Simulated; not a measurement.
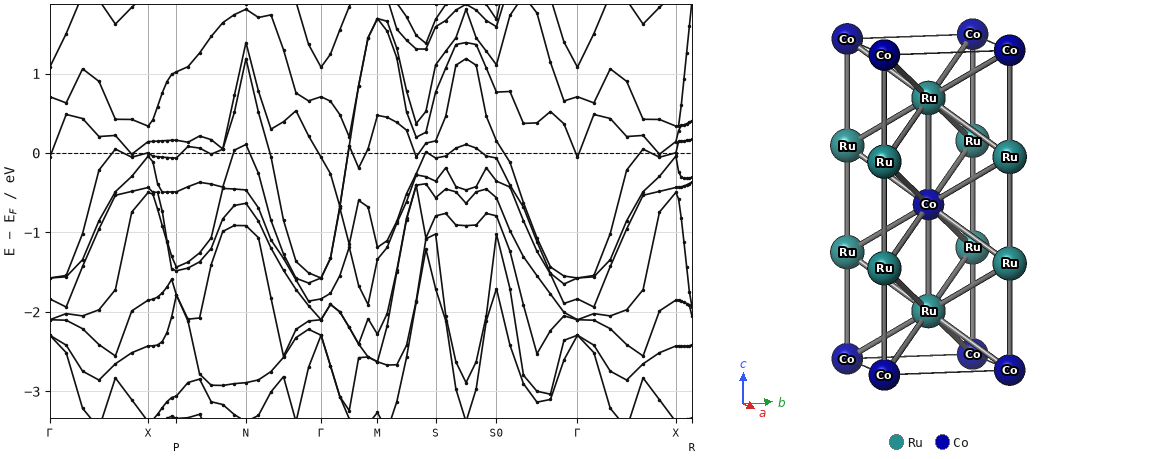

Band structure, beside the structure. Energies are counted from the Fermi level. The path runs straight from each named point to the next. The path has few k points, so lines between them are rough.

Structure: CoRu$_{2}$, space group I4/mmm (No. 139), 3 atoms in the cell; a = 2.99 Å, b = 2.99 Å, c = 4.25 Å, α = 69.41°, β = 69.41°, γ = 90.00°.

Method: DFT with PBE, PAW plane waves, no spin polarisation, 9×9×9 k mesh, 420 eV cutoff.

Q: Metal, semiconductor or insulator?

A: A metal: bands cross the Fermi level along this path.

Q: Which levels at S lie nearest to the Fermi level?

A: At S the nearest levels lie 0.06 eV below and 0.15 eV above the Fermi level.

The run has no spin polarisation, so a magnetic state may lie lower. The structure was built from a prototype or by substitution, so it need not be a known phase. The atoms aren't at rest in this cell (largest force 1.6 eV/Å), so the relaxed material can differ. The cell is at 69 GPa in this functional.

Run time: the run behind this (3 atoms in its input) took 32 s on one thread (processor not recorded). The program was a development build.
